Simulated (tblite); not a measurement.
Geometry relaxation, with input and output: C$_{5}$H$_{11}$ClOSi$_{2}$

C$_{5}$H$_{11}$ClOSi$_{2}$, SMILES OCCC1=C(CCl)[SiH2][SiH2]1, computed with GFN2-xTB geometry optimisation, gas phase (tblite 0.8.0).

It belongs to a series of runs on one base structure; here: H on C replaced by CH2Cl.

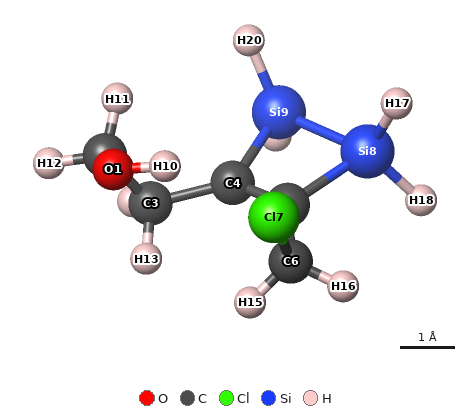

**Figure 1.** The starting structure (ball-and-stick view, seen at a tilt; atoms are numbered from 1 in the order of the input).

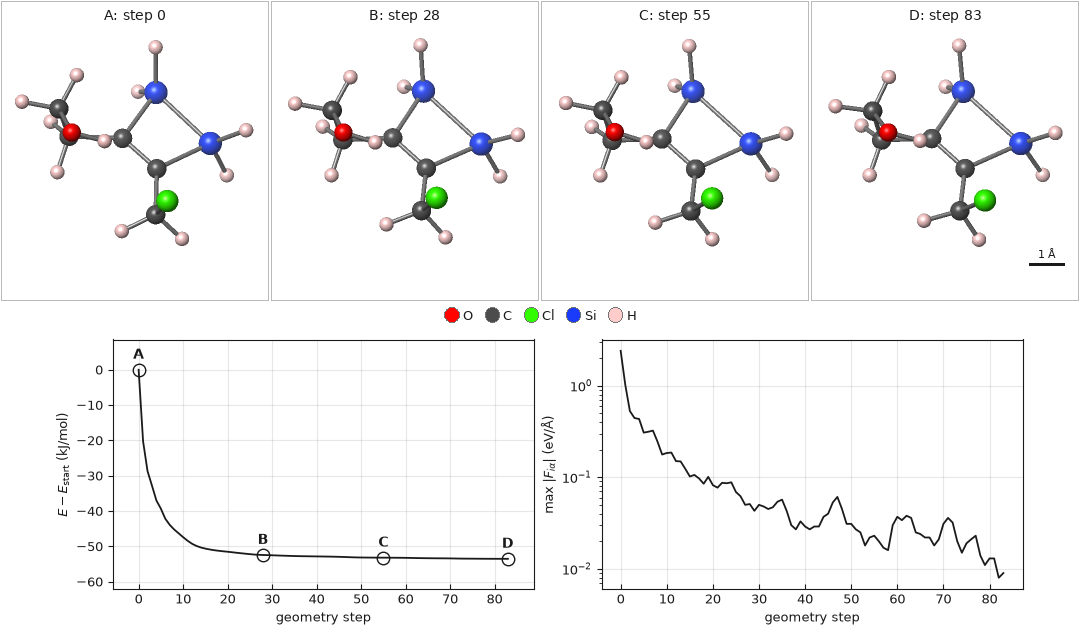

**Figure 2.** Frames of the relaxation (ball-and-stick view, seen at a tilt) above the curves, on which the letters mark them (steps are counted from 0).

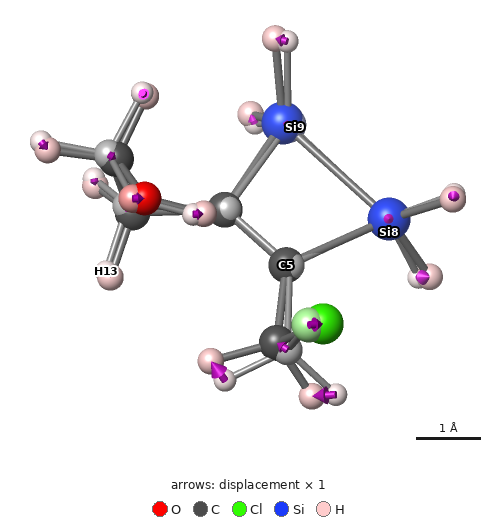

**Figure 3.** Start (faint) and end (solid) with the displacements as pink arrows, at true length (ball-and-stick view, seen at a tilt). The two geometries are laid on each other by the best rigid fit. Over 83 geometry steps the energy falls by 53.5 kJ/mol. Largest force component: 2.4 eV/Å at the start, 0.009 eV/Å at the end. The largest move after the best rigid fit is that of H15, 0.41 Å. By element the largest moves are H 0.41 Å, Cl 0.26 Å, C 0.21 Å, O 0.19 Å, Si 0.12 Å. Distances before and after: Si8–Si9 2.220 → 2.334 Å, C3–C4 1.592 → 1.492 Å, C5–C6 1.574 → 1.483 Å, C4–Si9 1.952 → 1.911 Å. Among the angles that change: H19–Si9–H20 115.2° → 106.1°, H17–Si8–H18 114.6° → 106.9°, C4–C3–H13 106.9° → 112.1°. (Atoms are counted from 1 in the order of the input.)

The input that produced these results follows, with the program's output.

Input:
```
{"job": {"kind": "relax", "xc": "GFN2-xTB", "basis": "xTB"}, "charge": 0, "multiplicity": 1}
O      2.451000     1.239300     0.035000
C      2.403200    -0.085700    -0.472200
C      1.142000    -0.348300    -1.257200
C     -0.141700    -0.495500    -0.327300
C     -1.071200     0.403300     0.121800
C     -1.238900     1.945700    -0.146100
Cl    -0.362700     2.838500     1.117400
Si    -2.254200    -0.677000     1.185600
Si    -0.735500    -2.152000     0.517600
H      1.619100     1.379600     0.552700
H      2.508100    -0.782600     0.378800
H      3.276700    -0.216200    -1.110000
H      0.943000     0.482300    -1.947200
H      1.246400    -1.264700    -1.849700
H     -0.815100     2.231900    -1.111500
H     -2.288900     2.243500    -0.104300
H     -2.248900    -0.241700     2.606600
H     -3.612200    -0.731600     0.556400
H     -1.113700    -3.138700    -0.521600
H      0.288500    -2.619400     1.493700
```

The first line tells a small driver script what to run in tblite; the rest is the geometry in Å.

Run as:
```bash
OMP_NUM_THREADS=1 python <driver script> task.json out
```

Output:
```
step      E/eV     max force
  0    -770.12473    2.472
  1    -770.33469    1.059
  2    -770.42213    0.604
  3    -770.46487    0.481
  4    -770.50846    0.459
  5    -770.53236    0.396
  6    -770.56195    0.399
  7    -770.58002    0.338
  8    -770.59355    0.252
  9    -770.60472    0.252
 10    -770.61590    0.279
 11    -770.62639    0.237
 12    -770.63525    0.193
 13    -770.64167    0.152
 14    -770.64626    0.145
 15    -770.64950    0.137
 16    -770.65204    0.134
 17    -770.65419    0.113
 18    -770.65591    0.090
 19    -770.65735    0.112
 20    -770.65871    0.096
 21    -770.66014    0.100
 22    -770.66164    0.093
 23    -770.66308    0.089
 24    -770.66441    0.107
 25    -770.66573    0.092
 26    -770.66693    0.084
 27    -770.66773    0.062
 28    -770.66822    0.052
 29    -770.66862    0.048
 30    -770.66907    0.065
 31    -770.66955    0.060
 32    -770.67001    0.057
 33    -770.67044    0.051
 34    -770.67086    0.059
 35    -770.67128    0.061
 36    -770.67160    0.046
 37    -770.67183    0.037
 38    -770.67201    0.035
 39    -770.67220    0.039
 40    -770.67239    0.034
 41    -770.67258    0.033
 42    -770.67277    0.036
 43    -770.67298    0.035
 44    -770.67325    0.037
 45    -770.67360    0.049
 46    -770.67402    0.064
 47    -770.67451    0.072
 48    -770.67497    0.052
 49    -770.67534    0.037
 50    -770.67557    0.032
 51    -770.67573    0.028
 52    -770.67584    0.025
 53    -770.67593    0.024
 54    -770.67601    0.022
 55    -770.67608    0.024
 56    -770.67615    0.021
 57    -770.67622    0.022
 58    -770.67631    0.020
 59    -770.67642    0.031
 60    -770.67659    0.041
 61    -770.67683    0.041
 62    -770.67710    0.041
 63    -770.67734    0.039
 64    -770.67753    0.031
 65    -770.67769    0.030
 66    -770.67783    0.024
 67    -770.67794    0.023
 68    -770.67801    0.021
 69    -770.67810    0.026
 70    -770.67824    0.036
 71    -770.67846    0.041
 72    -770.67872    0.037
 73    -770.67889    0.025
 74    -770.67896    0.018
 75    -770.67902    0.022
 76    -770.67913    0.027
 77    -770.67924    0.027
 78    -770.67932    0.017
 79    -770.67936    0.015
 80    -770.67940    0.018
 81    -770.67944    0.017
 82    -770.67947    0.012
 83    -770.67948    0.009
```

Trajectory as extended XYZ (Å, eV, eV/Å), 5 of the 84 frames kept, from step=0 to step=83:
```
20
Properties=species:S:1:pos:R:3:forces:R:3 step=0 energy=-770.12473
O     2.4510    1.2393    0.0350   -0.7250  -0.2640   0.2590
C     2.4032   -0.0857   -0.4722    0.2040   0.4060   0.7440
C     1.1420   -0.3483   -1.2572   -2.3990   0.0680   0.5930
C    -0.1417   -0.4955   -0.3273    0.7200   0.3520  -0.3640
C    -1.0712    0.4033    0.1218    0.3030   0.7610  -0.7100
C    -1.2389    1.9457   -0.1461    0.4240  -1.9820  -0.1410
Cl   -0.3627    2.8385    1.1174    0.0510   0.0880   0.1420
Si   -2.2542   -0.6770    1.1856   -1.1550   1.2310   0.4770
Si   -0.7355   -2.1520    0.5176    1.4100  -0.6200  -0.6690
H     1.6191    1.3796    0.5527    0.7830   0.0020  -0.4870
H     2.5081   -0.7826    0.3788   -0.1480  -0.1050  -0.1770
H     3.2767   -0.2162   -1.1100    0.0920   0.1650  -0.0810
H     0.9430    0.4823   -1.9472    0.2140  -0.0630   0.0880
H     1.2464   -1.2647   -1.8497   -0.1020   0.1020   0.2480
H    -0.8151    2.2319   -1.1115    0.0590  -0.0160   0.0800
H    -2.2889    2.2435   -0.1043    0.1440  -0.1740   0.1030
H    -2.2489   -0.2417    2.6066   -0.2450  -0.0440  -0.3800
H    -3.6122   -0.7316    0.5564    0.3620   0.1490   0.3920
H    -1.1137   -3.1387   -0.5216    0.2720   0.0380   0.2870
H     0.2885   -2.6194    1.4937   -0.2630  -0.0950  -0.4020
20
Properties=species:S:1:pos:R:3:forces:R:3 step=21 energy=-770.66014
O     2.4383    1.2372    0.0758   -0.0230  -0.0070   0.0100
C     2.3193   -0.0612   -0.4366   -0.0150   0.0230   0.0160
C     1.0185   -0.2913   -1.2296   -0.0070   0.0060   0.0010
C    -0.1508   -0.5134   -0.3272    0.0520   0.0310  -0.0060
C    -1.0777    0.3699    0.1013    0.0680   0.0340  -0.0420
C    -1.1590    1.8187   -0.2008    0.0630   0.0460   0.0630
Cl   -0.3293    2.7492    1.1196   -0.0270  -0.0600  -0.0590
Si   -2.2589   -0.6265    1.2155   -0.0210  -0.0100   0.0100
Si   -0.6534   -2.1630    0.4932   -0.0140  -0.0310   0.0100
H     1.6390    1.4634    0.5720   -0.0020   0.0000   0.0060
H     2.3877   -0.8111    0.3694   -0.0290   0.0340  -0.0220
H     3.1839   -0.1861   -1.0962   -0.0470  -0.0180   0.0060
H     0.8590    0.5624   -1.8947    0.0380   0.0070   0.0210
H     1.1666   -1.1851   -1.8408   -0.0540   0.0200  -0.0210
H    -0.6645    2.1073   -1.1304   -0.0040   0.0000   0.0370
H    -2.1896    2.1741   -0.1847    0.0320  -0.0230  -0.0770
H    -2.3666   -0.1167    2.5853    0.0360  -0.0150   0.0230
H    -3.6223   -0.5890    0.6674   -0.0160  -0.0430   0.0010
H    -0.9213   -3.1985   -0.5127   -0.0320  -0.0180  -0.0050
H     0.3758   -2.7298    1.3729    0.0040   0.0240   0.0290
20
Properties=species:S:1:pos:R:3:forces:R:3 step=42 energy=-770.67277
O     2.4156    1.2343    0.0837    0.0060   0.0180   0.0020
C     2.2916   -0.0621   -0.4321    0.0000   0.0090   0.0090
C     1.0042   -0.2713   -1.2494    0.0110  -0.0160  -0.0040
C    -0.1592   -0.5180   -0.3495   -0.0210   0.0010  -0.0070
C    -1.0766    0.3697    0.0875   -0.0240  -0.0060   0.0140
C    -1.1242    1.8199   -0.2188   -0.0120  -0.0110  -0.0080
Cl   -0.3791    2.7338    1.1523   -0.0050  -0.0020   0.0050
Si   -2.2438   -0.6270    1.2247    0.0020   0.0150   0.0010
Si   -0.6533   -2.1650    0.4905    0.0150   0.0070  -0.0090
H     1.6218    1.4619    0.5876   -0.0070  -0.0170  -0.0010
H     2.3273   -0.8101    0.3755    0.0120  -0.0060  -0.0040
H     3.1654   -0.2019   -1.0746   -0.0080   0.0040   0.0150
H     0.8552    0.6054   -1.8859    0.0060  -0.0050   0.0100
H     1.1501   -1.1411   -1.8923   -0.0160  -0.0290  -0.0150
H    -0.5610    2.0962   -1.1114    0.0180   0.0170   0.0150
H    -2.1469    2.1885   -0.2933   -0.0090  -0.0180  -0.0010
H    -2.3104   -0.1339    2.6035    0.0150   0.0110  -0.0030
H    -3.6230   -0.6388    0.7184    0.0000   0.0140  -0.0050
H    -0.9393   -3.2281   -0.4811    0.0010   0.0090  -0.0100
H     0.3806   -2.7018    1.3834    0.0150   0.0060  -0.0010
20
Properties=species:S:1:pos:R:3:forces:R:3 step=62 energy=-770.67710
O     2.3641    1.2209    0.1084   -0.0080  -0.0040   0.0010
C     2.2773   -0.0693   -0.4325    0.0040   0.0110  -0.0030
C     1.0052   -0.2895   -1.2716    0.0280   0.0110   0.0060
C    -0.1619   -0.5220   -0.3739    0.0030   0.0130  -0.0040
C    -1.0669    0.3734    0.0710   -0.0140  -0.0110   0.0160
C    -1.1167    1.8254   -0.2255   -0.0130  -0.0200  -0.0090
Cl   -0.5006    2.7282    1.2148    0.0080  -0.0030  -0.0190
Si   -2.2178   -0.6078    1.2364   -0.0110   0.0100   0.0130
Si   -0.6425   -2.1599    0.4850   -0.0380   0.0110   0.0100
H     1.5638    1.4140    0.6154   -0.0070  -0.0130  -0.0010
H     2.3160   -0.8312    0.3628    0.0200   0.0160  -0.0270
H     3.1634   -0.1767   -1.0641   -0.0080  -0.0060   0.0150
H     0.8641    0.5813   -1.9174    0.0030  -0.0060  -0.0020
H     1.1580   -1.1677   -1.9027   -0.0090   0.0080   0.0080
H    -0.4928    2.1281   -1.0677    0.0100   0.0040   0.0210
H    -2.1403    2.1708   -0.3721    0.0040   0.0030  -0.0080
H    -2.2346   -0.0948    2.6111   -0.0060  -0.0140  -0.0270
H    -3.6093   -0.6031    0.7595    0.0300   0.0010   0.0180
H    -0.9430   -3.2224   -0.4823    0.0020  -0.0070   0.0030
H     0.4093   -2.6869    1.3643   -0.0010  -0.0020  -0.0100
20
Properties=species:S:1:pos:R:3:forces:R:3 step=83 energy=-770.67948
O     2.3027    1.2174    0.1500    0.0030   0.0000  -0.0010
C     2.2774   -0.0531   -0.4413   -0.0010   0.0030  -0.0010
C     1.0098   -0.3018   -1.2768   -0.0040   0.0010  -0.0020
C    -0.1566   -0.5288   -0.3749   -0.0010   0.0010   0.0000
C    -1.0531    0.3744    0.0718    0.0020   0.0030  -0.0030
C    -1.0968    1.8239   -0.2382   -0.0010   0.0030   0.0010
Cl   -0.5760    2.7454    1.2263   -0.0010  -0.0030   0.0040
Si   -2.2017   -0.5911    1.2526    0.0020  -0.0010  -0.0020
Si   -0.6548   -2.1617    0.4844   -0.0030   0.0000   0.0040
H     1.4905    1.3503    0.6573    0.0090  -0.0020   0.0020
H     2.3633   -0.8418    0.3225    0.0020   0.0020  -0.0030
H     3.1606   -0.0937   -1.0840    0.0030   0.0040   0.0080
H     0.8589    0.5556   -1.9378   -0.0020   0.0000  -0.0030
H     1.1725   -1.1887   -1.8924   -0.0040  -0.0010   0.0030
H    -0.4227    2.1269   -1.0403   -0.0050  -0.0060   0.0000
H    -2.1120    2.1597   -0.4516    0.0020  -0.0020  -0.0050
H    -2.1912   -0.0833    2.6272    0.0020   0.0000   0.0010
H    -3.5998   -0.5732    0.8024    0.0010   0.0010  -0.0030
H    -0.9786   -3.2177   -0.4828   -0.0030  -0.0010   0.0000
H     0.4029   -2.7080    1.3443    0.0010  -0.0020   0.0000
```

Results in brief:

- outcome: converged
- total energy: −770.6795 eV
- hardware: 1 CPU thread, shared host
- wall time: 1.7 s
- peak memory: 0.18 GiB

Hardware used: one thread of Arm Neoverse N1. The machine was shared with other jobs.
